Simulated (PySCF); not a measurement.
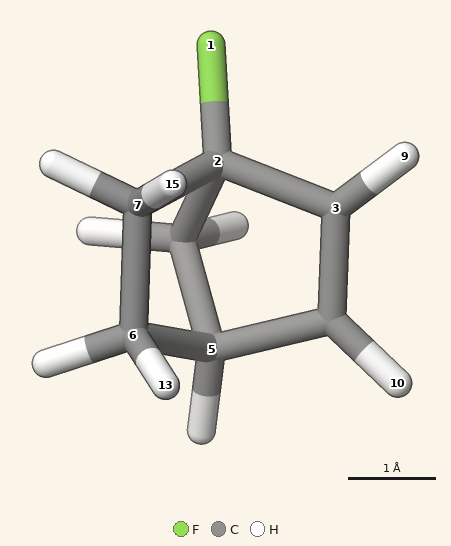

Fig. 1: The input geometry (stick view, seen at a tilt; atoms are numbered from 1 in the order of the input).

Excited-state calculation, with input and output: C7H9F

C7H9F, computed with TDDFT PBE0/def2-SVPD, vertical, gas phase, core orbitals frozen in the response (PySCF 2.14.0).

The geometry comes from this level: GFN2-xTB.

The input:
```
{"job": {"kind": "uv", "xc": "PBE0", "basis": "def2-SVPD", "nstates": 6, "ntriplets": 2}, "charge": 0, "multiplicity": 1}
F      1.626535     1.037177    -1.589436
C      0.812946     0.441319    -0.661488
C      1.503848    -0.102371     0.561716
C      0.659762    -0.962898     1.116315
C     -0.584108    -0.999332     0.264287
C     -1.288322     0.363315     0.489483
C     -0.316185     1.367347    -0.152904
C      0.020436    -0.783077    -1.128253
H      2.463423     0.235808     0.902518
H      0.770872    -1.495924     2.042420
H     -1.230044    -1.863060     0.398099
H     -2.257683     0.373696    -0.007006
H     -1.443894     0.557220     1.549743
H     -0.761863     1.893600    -0.995950
H      0.064362     2.103183     0.553368
H     -0.711533    -0.555546    -1.900465
H      0.664450    -1.598427    -1.452356
```

The first line tells a small driver script what to run in PySCF; the rest is the geometry in Å.

Machine: 1 CPU thread, shared host.

Launch command:
```bash
OMP_NUM_THREADS=1 python <driver script> task.json out
```

What the program printed:
```
coarse grid: 14272 points
cycle   1  E = -371.1898680601  dE =  1.233e+00  |g| = 5.102e-01  |ddm| = 7.387e+00
cycle   2  E = -371.1729735768  dE =  1.689e-02  |g| = 6.221e-01  |ddm| = 1.882e+00
cycle   3  E = -371.2466702076  dE = -7.370e-02  |g| = 5.584e-02  |ddm| = 9.996e-01
cycle   4  E = -371.2469849841  dE = -3.148e-04  |g| = 3.672e-02  |ddm| = 1.484e-01
cycle   5  E = -371.2472825437  dE = -2.976e-04  |g| = 7.242e-03  |ddm| = 9.545e-02
cycle   6  E = -371.2472922071  dE = -9.663e-06  |g| = 3.626e-03  |ddm| = 2.317e-02
cycle   7  E = -371.2472953543  dE = -3.147e-06  |g| = 4.502e-04  |ddm| = 8.666e-03
final grid: 138408 points
cycle   8  E = -371.3037934053  dE = -4.870e-05  |g| = 9.477e-03  |ddm| = 2.362e-01
cycle   9  E = -371.3037713217  dE =  2.208e-05  |g| = 1.410e-02  |ddm| = 5.140e-02
cycle  10  E = -371.3038148314  dE = -4.351e-05  |g| = 9.611e-04  |ddm| = 3.231e-02
cycle  11  E = -371.3038150014  dE = -1.700e-07  |g| = 3.101e-04  |ddm| = 2.043e-03
cycle  12  E = -371.3038150185  dE = -1.714e-08  |g| = 7.173e-05  |ddm| = 1.088e-03
cycle  13  E = -371.3038150192  dE = -7.169e-10  |g| = 4.882e-05  |ddm| = 2.735e-04
cycle  14  E = -371.3038150198  dE = -5.940e-10  |g| = 5.152e-06  |ddm| = 1.170e-04
```

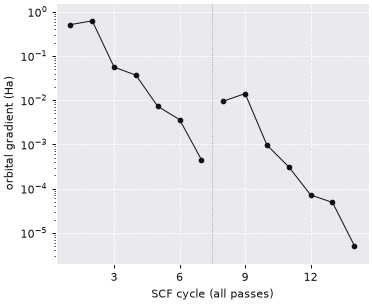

Fig. 2: Convergence of the self-consistent field: orbital gradient against the SCF cycle. The dotted line marks the change from a coarse to the final integration grid. The first 7 cycles use a coarse grid, the final grid takes over at cycle 8, and the field converges after 14 cycles in all.

```
converged SCF energy = -371.3038150198

Static polarisability (au): isotropic 73.573, principal 68.112 74.375 78.232

Singlet excitations
state   eV       nm        f      main configurations
  1   6.6807    185.6   0.11079   H->L 0.92
  2   6.9093    179.4   0.03691   H->L+1 0.94
  3   7.2182    171.8   0.01393   H-1->L 0.93
  4   7.5585    164.0   0.01681   H->L+2 0.95
  5   7.7167    160.7   0.00774   H->L+3 0.88
  6   7.7385    160.2   0.02216   H-2->L 0.86

Triplet excitations (Tamm-Dancoff, eV): 4.1716 6.7924
```

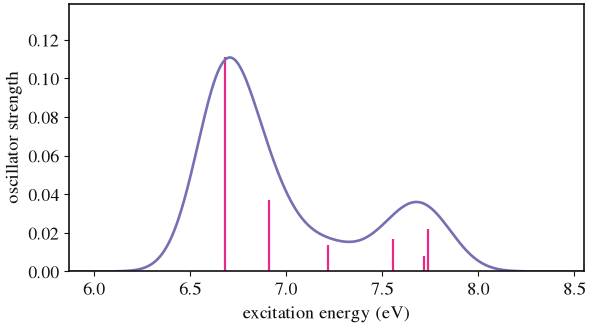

Fig. 3: Computed excitations as sticks (degenerate states added up, dark ones marked on the axis), with a Gaussian envelope of 0.35 eV full width at half maximum, scaled to the tallest. Of the 6 states the lowest lies at 6.68 eV (f = 0.111); the strongest line is at 6.68 eV, or 186 nm (f = 0.111).

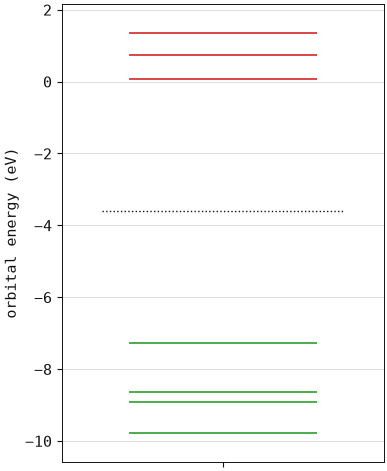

Fig. 4: Orbital energies near the frontier; the dotted line parts filled from empty levels, and levels within 0.02 eV of each other stand side by side. Highest filled −7.26 eV, lowest empty 0.08 eV, 7.34 eV apart.

Key numbers:

| quantity | value |
| --- | --- |
| outcome | converged |
| total energy | −371.303815 hartree |
| HOMO | −7.26 eV |
| LUMO | 0.08 eV |
| dipole moment | 2.12 D |
| mean polarisability | 73.57 a.u. |
| lowest singlet excitation | 6.68 eV |
| wall time | 45 s |
| peak memory | 0.88 GiB |

Hardware used: one thread of Arm Neoverse V2. The machine was shared with other jobs.
